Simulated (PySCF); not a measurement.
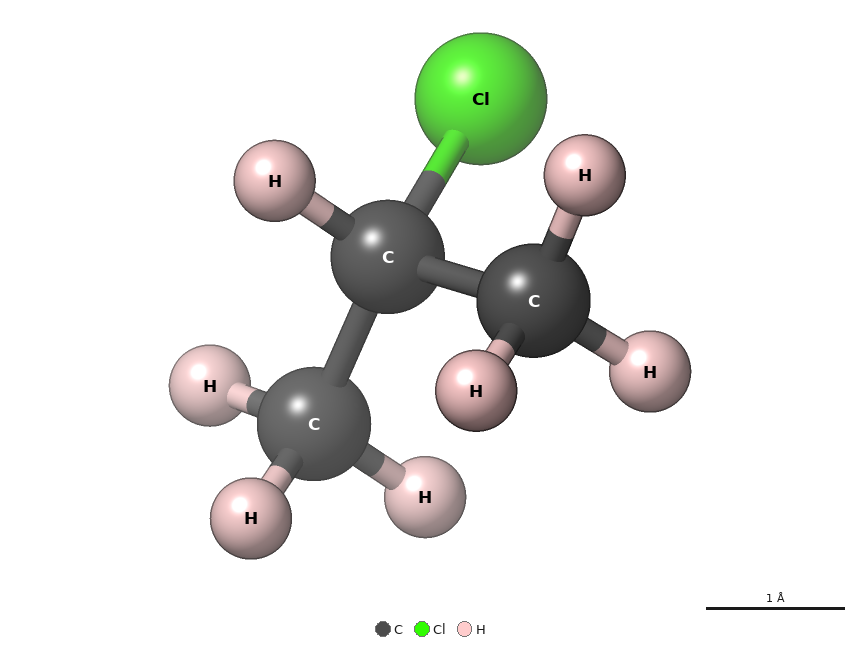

Depth is shown by fading: the farther an atom, the more it takes the colour of the background. The computed structure is the end point of a PBE0-D3(BJ)/def2-SVP optimisation. No frequency run is at hand to confirm it as a minimum. Masses are those of the most abundant isotopes; constants are for the rigid equilibrium geometry.

### What kind of rotor is it, and what are its rotational constants in GHz?

An asymmetric top (Cs): A = 8.07, B = 4.57, C = 3.21 GHz. Ray's parameter κ is −0.44, nearer the prolate limit.

The PBE0-D3(BJ)/def2-SVP geometry optimisation behind this (11 atoms in its input) took 14 s (wall time) on one thread (processor not recorded).
